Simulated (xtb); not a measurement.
**C2H5GeN: geometry relaxation (part 1 of 2)**

- system: C2H5GeN
- method: GFN2-xTB (xtb 6.7.1)

The geometry comes from this level: GFN2-xTB.

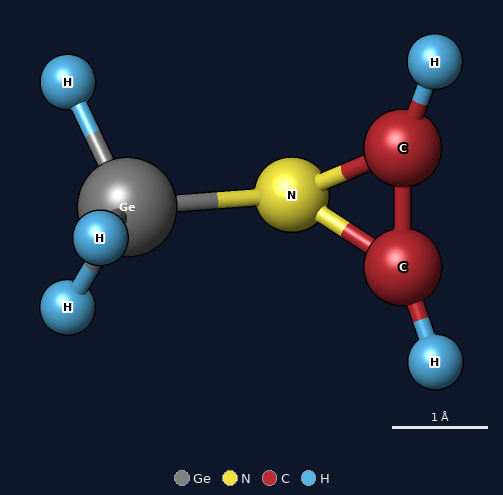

Fig. 1: The input geometry (ball-and-stick view, seen at a tilt). Sticks mark near contacts. Bond lengths as drawn: C–C 1.28 Å, C–H 1.06 Å, C–N 1.49 Å, Ge–H 1.49 to 1.51 Å and Ge–N 1.84 Å.

**Input (input.xyz)**
```
9
C2H5GeN
Ge    -0.35304     1.15820    -0.67817
N     -0.13153    -0.64075    -0.34746
C      0.96056    -1.25224     0.46002
C     -0.20531    -1.29827     0.98510
H      0.41380     1.41799    -1.93104
H      0.05340     2.18633     0.35439
H     -1.80946     1.31920    -0.95821
H      2.00891    -1.38362     0.39439
H     -0.93732    -1.50683     1.72097
```

**File .CHRG**
```
0
```

**File .UHF**
```
0
```

Hardware: 1 thread of Intel Xeon (Granite Rapids), 16 GiB of memory available, shared host.

Command:
```bash
xtb input.xyz --gfn 2 --opt tight | tee out.txt
```

**Output**
```
* xtb version 6.7.1
   ID    Z sym.   atoms
    1   32 Ge     1
    2    7 N      2
    3    6 C      3, 4
    4    1 H      5-9

           -------------------------------------------------
          |                Calculation Setup                |
           -------------------------------------------------

          program call               : xtb input.xyz --gfn 2 --opt tight
          coordinate file            : input.xyz
          omp threads                :                     1

           -------------------------------------------------
          |                 G F N 2 - x T B                 |
           -------------------------------------------------

      * Hamiltonian:
        H0-scaling (s, p, d)           1.850000    2.230000    2.230000
        zeta-weighting                 0.500000
      * Dispersion:
        s8                             2.700000
        a1                             0.520000
        a2                             5.000000
        s9                             5.000000
      * Repulsion:
        kExp                           1.500000    1.000000
        rExp                           1.000000
      * Coulomb:
        alpha                          2.000000
        third order                    shell-resolved
        anisotropic                    true
        a3                             3.000000
        a5                             4.000000
        cn-shift                       1.200000
        cn-exp                         4.000000
        max-rad                        5.000000

          ...................................................
          :                      SETUP                      :
          :.................................................:
          :  # basis functions                  27          :
          :  # atomic orbitals                  26          :
          :  # shells                           14          :
          :  # electrons                        22          :
          :  max. iterations                   250          :
          :  Hamiltonian                  GFN2-xTB          :
          :  restarted?                      false          :
          :  GBSA solvation                  false          :
          :  PC potential                    false          :
          :  electronic temp.          300.0000000     K    :
          :  accuracy                    1.0000000          :
          :  -> integral cutoff          0.2500000E+02      :
          :  -> integral neglect         0.1000000E-07      :
          :  -> SCF convergence          0.1000000E-05 Eh   :
          :  -> wf. convergence          0.1000000E-03 e    :
          :  Broyden damping             0.4000000          :
          :  net charge                          0          :
          :  unpaired electrons                  0          :
          ...................................................

 iter      E             dE          RMSdq      gap      omega  full diag
   1    -11.5338423 -0.115338E+02  0.814E+00    3.67       0.0  T
   2    -11.5656905 -0.318482E-01  0.808E+00    3.05       1.0  T
   3    -11.6974840 -0.131793E+00  0.347E+00    3.11       1.0  T
   4    -11.6894665  0.801752E-02  0.185E+00    2.83       1.0  T
   5    -11.6986103 -0.914378E-02  0.146E-01    2.85       1.0  T
   6    -11.6986311 -0.208680E-04  0.718E-02    2.85       1.0  T
   7    -11.6986341 -0.300814E-05  0.166E-02    2.85       2.0  T
   8    -11.6986356 -0.148284E-05  0.131E-02    2.85       2.5  T
   9    -11.6986356  0.574159E-07  0.116E-02    2.86       2.9  T
  10    -11.6986358 -0.226721E-06  0.177E-03    2.85      18.8  T
  11    -11.6986358 -0.645338E-08  0.348E-04    2.85      95.7  T
  12    -11.6986358 -0.237169E-09  0.641E-05    2.85     520.0  T

   *** convergence criteria satisfied after 12 iterations ***

         #    Occupation            Energy/Eh            Energy/eV
      -------------------------------------------------------------
         1        2.0000           -0.6813962             -18.5417
       ...           ...                  ...                  ...
         5        2.0000           -0.5117194             -13.9246
         6        2.0000           -0.4967696             -13.5178
         7        2.0000           -0.4642116             -12.6318
         8        2.0000           -0.4609387             -12.5428
         9        2.0000           -0.4266120             -11.6087
        10        2.0000           -0.4221934             -11.4885
        11        2.0000           -0.3426222              -9.3232 (HOMO)
        12                         -0.2377174              -6.4686 (LUMO)
        13                         -0.1217677              -3.3135
        14                         -0.1058619              -2.8806
        15                         -0.0944547              -2.5702
        16                         -0.0733195              -1.9951
       ...                                ...                  ...
        26                          1.0923344              29.7239
      -------------------------------------------------------------
                  HL-Gap            0.1049049 Eh            2.8546 eV
             Fermi-level           -0.2901698 Eh           -7.8959 eV

 SCC (total)                   0 d,  0 h,  0 min,  0.003 sec
 SCC setup                      ...        0 min,  0.000 sec (  2.228%)
 Dispersion                     ...        0 min,  0.000 sec (  1.070%)
 classical contributions        ...        0 min,  0.000 sec (  0.469%)
 integral evaluation            ...        0 min,  0.000 sec ( 15.097%)
 iterations                     ...        0 min,  0.002 sec ( 50.584%)
 molecular gradient             ...        0 min,  0.001 sec ( 28.868%)
 printout                       ...        0 min,  0.000 sec (  1.497%)

         :::::::::::::::::::::::::::::::::::::::::::::::::::::
         ::                     SUMMARY                     ::
         :::::::::::::::::::::::::::::::::::::::::::::::::::::
         :: total energy             -11.546123363068 Eh    ::
         :: gradient norm              0.000577492759 Eh/a0 ::
         :: HOMO-LUMO gap              2.854607395187 eV    ::
         ::.................................................::
         :: SCC energy               -11.698632744376 Eh    ::
         :: -> isotropic ES            0.007414089581 Eh    ::
         :: -> anisotropic ES          0.000869921541 Eh    ::
         :: -> anisotropic XC          0.013448302344 Eh    ::
         :: -> dispersion             -0.004787017557 Eh    ::
         :: repulsion energy           0.152509381308 Eh    ::
         :: add. restraining           0.000000000000 Eh    ::
         :: total charge               0.000000000000 e     ::
         :::::::::::::::::::::::::::::::::::::::::::::::::::::

      -----------------------------------------------------------
     |                   =====================                   |
     |                        A N C O P T                        |
     |                   =====================                   |
     |               Approximate Normal Coordinate               |
     |                Rational Function Optimizer                |
      -----------------------------------------------------------
      -----------------------------------------------------------
     |                   =====================                   |
     |                        A N C O P T                        |
     |                   =====================                   |
     |               Approximate Normal Coordinate               |
     |                Rational Function Optimizer                |
      -----------------------------------------------------------

          ...................................................
          :                      SETUP                      :
          :.................................................:
          :   optimization level             tight          :
          :   max. optcycles                   200          :
          :   ANC micro-cycles                  20          :
          :   degrees of freedom                21          :
          :.................................................:
          :   RF solver                   davidson          :
          :   write xtbopt.log                true          :
          :   linear?                        false          :
          :   energy convergence         0.1000000E-05 Eh   :
          :   grad. convergence          0.8000000E-03 Eh/α :
          :   maxmium RF displ.          1.0000000          :
          :   Hlow (freq-cutoff)         0.1000000E-01      :
          :   Hmax (freq-cutoff)         5.0000000          :
          :   S6 in model hess.         20.0000000          :
          ...................................................

generating ANC from exact Hessian ...
Using Lindh-Hessian (1995)
 Shifting diagonal of input Hessian by    8.4439009785930268E-003
 Lowest  eigenvalues of input Hessian
    0.000000    0.000000    0.000000    0.000000    0.000000    0.000000
    0.010000    0.014614    0.015540    0.022125    0.024084    0.028893
    0.033399    0.034785    0.086925    0.087611    0.163035    0.237938
 Highest eigenvalues
    0.538022    0.665262    0.761906    1.312803    1.472378    2.366683

........................................................................
.............................. CYCLE    1 ..............................
........................................................................

 iter      E             dE          RMSdq      gap      omega  full diag
   1    -11.6986358 -0.116986E+02  0.392E-05    2.85       0.0  T
   2    -11.6986358 -0.985878E-12  0.356E-05    2.85     937.5  T
   3    -11.6986358 -0.451550E-11  0.551E-06    2.85    6054.3  T
     SCC iter.                  ...        0 min,  0.001 sec
     gradient                   ...        0 min,  0.001 sec
 * total energy  :   -11.5461234 Eh     change       -0.5000445E-11 Eh
   gradient norm :     0.0005777 Eh/α   predicted     0.0000000E+00 (-100.00%)
   displ. norm   :     0.0067803 α      lambda       -0.1029176E-05
   maximum displ.:     0.0038497 α      in ANC's #3, #1, #9, ...

   *** GEOMETRY OPTIMIZATION CONVERGED AFTER 1 ITERATIONS ***

------------------------------------------------------------------------
 total energy gain   :        -0.0000000 Eh       -0.0000 kcal/mol
 total RMSD          :         0.0000001 a0        0.0000 Å
 total power (kW/mol):        -0.0000000 (step)   -0.0000 (real)
------------------------------------------------------------------------

 ANCopt (total)                0 d,  0 h,  0 min,  0.003 sec
 optimizer setup                ...        0 min,  0.000 sec (  2.126%)
 model hessian                  ...        0 min,  0.000 sec ( 12.695%)
 ANC generation                 ...        0 min,  0.000 sec (  3.019%)
 coordinate transformation      ...        0 min,  0.000 sec (  0.092%)
 single point calculation       ...        0 min,  0.002 sec ( 75.601%)
 optimization log               ...        0 min,  0.000 sec (  1.815%)
 hessian update                 ...        0 min,  0.000 sec (  0.020%)
 rational function              ...        0 min,  0.000 sec (  2.871%)

================
 final structure:
================
9
 xtb: 6.7.1
Ge          -0.35304000000000        1.15820000000000       -0.67817000000000
N           -0.13153000000000       -0.64075000000000       -0.34746000000000
C            0.96056000000000       -1.25224000000000        0.46002000000000
C           -0.20531000000000       -1.29827000000000        0.98510000000000
H            0.41380000000000        1.41799000000000       -1.93104000000000
H            0.05340000000000        2.18633000000000        0.35439000000000
H           -1.80946000000000        1.31920000000000       -0.95821000000000
H            2.00891000000000       -1.38362000000000        0.39439000000000
H           -0.93732000000000       -1.50683000000000        1.72097000000000

 Bond Distances (Angstroems)
```

Time and hardware: the xtb run behind this (9 atoms in its input) took 0.04 s (wall time) on one thread of Intel Xeon 6975P-C (Granite Rapids). The machine was shared with other jobs.
